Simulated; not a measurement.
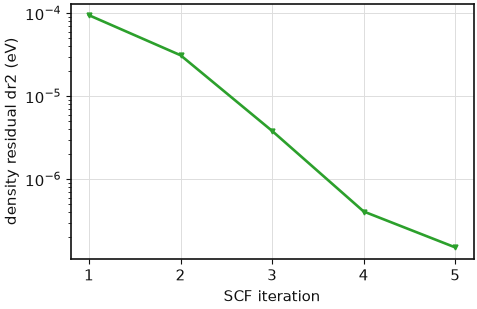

The plot shows the SCF iterations of a calculation: density residual dr2. The starting density is a sum of atomic densities corrected by a trained network, so the first residual is already small.

KCdF$_{3}$ (5 atoms in the cell), run with an electronic-structure code.

```
crystal:
  lattice:
    - [4.3857106311, 0.0, 0.0]
    - [0.0, 4.3857106311, 0.0]
    - [0.0, 0.0, 4.3857106311]
  atoms:
    - { symbol: K, position: [0.0, 0.0, 0.0] }
    - { symbol: Cd, position: [0.5, 0.5, 0.5] }
    - { symbol: F, position: [0.5, 0.5, 0.0] }
    - { symbol: F, position: [0.5, 0.0, 0.5] }
    - { symbol: F, position: [0.0, 0.5, 0.5] }
kpoints:
  mp_grid: { grid: [4, 4, 4] }
hamiltonian:
  xc: pbe
scf:
  occupations: { method: fixed }
  n_extra_bands: 5
  eigensolver: { kind: dense }
output:
  forces: true
  stress: true
  eigenvalues: true
```

Run as:
```bash
dft run input.yaml --threads 4 --pin off --max-ram 4608MiB --backend cpu --events-out ev --progress --plain --runs-dir out
```

How did this run end?

Answer. It was still iterating, at step 5, when the time limit ended it. The residual is still falling at the last step (down to 1.5 × 10⁻⁷).

Run time: the run behind this (5 atoms in its input) was stopped at its time limit after 66 s of wall time on 4 threads of Arm Neoverse V1, with a peak memory of 1.5 GiB. The host was shared, and the program was a development build.
